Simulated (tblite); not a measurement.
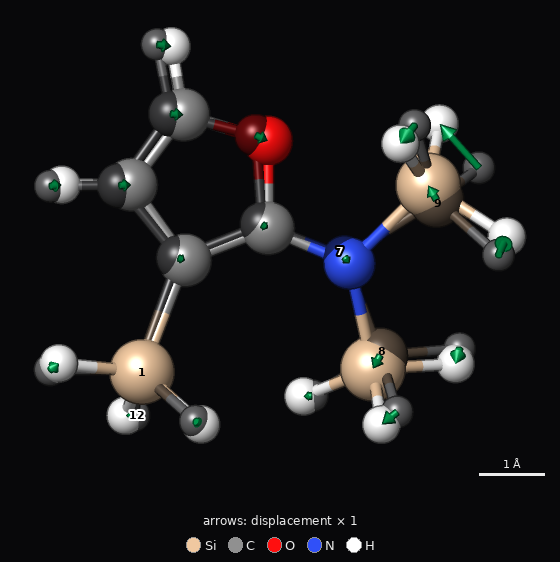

This is a relaxation of C₄H₁₁NOSi₃. The starting structure is drawn faded, the final one solid; green arrows show the displacements, at their true length. The two geometries are superimposed by the best rigid fit.

A ball-and-stick model, seen face on.

These are results of tblite, GFN2-xTB geometry optimisation, gas phase, not measurements. 

### Atoms of which element are displaced furthest, and by how much?

Hydrogen: up to 0.93 Å, against 0.26 Å for silicon.

### What did the optimiser do to the structure, and how much energy did it gain?

After 111 geometry steps the energy has fallen by 11.1 kcal/mol. The largest move after the best rigid fit is that of an H atom, 0.93 Å. Largest moves by element: H 0.93 Å, Si 0.26 Å, O 0.21 Å, C 0.21 Å, N 0.13 Å. Near-neighbour distances that change, for instance: Si–Si 2.723 → 3.098 Å, O–Si 2.989 → 2.618 Å, N–Si 1.698 → 1.742 Å, N–Si 1.721 → 1.759 Å. Bond angles that change, for instance: Si–N–Si 105.6° → 124.4°, C–N–Si 124.6° → 111.4°, N–Si–H 111.0° → 103.6°. Among other motions, torsion angles change about N–Si by about 30°. Cost: 2 s on 1 thread of Arm Neoverse N1, with other jobs on the host.
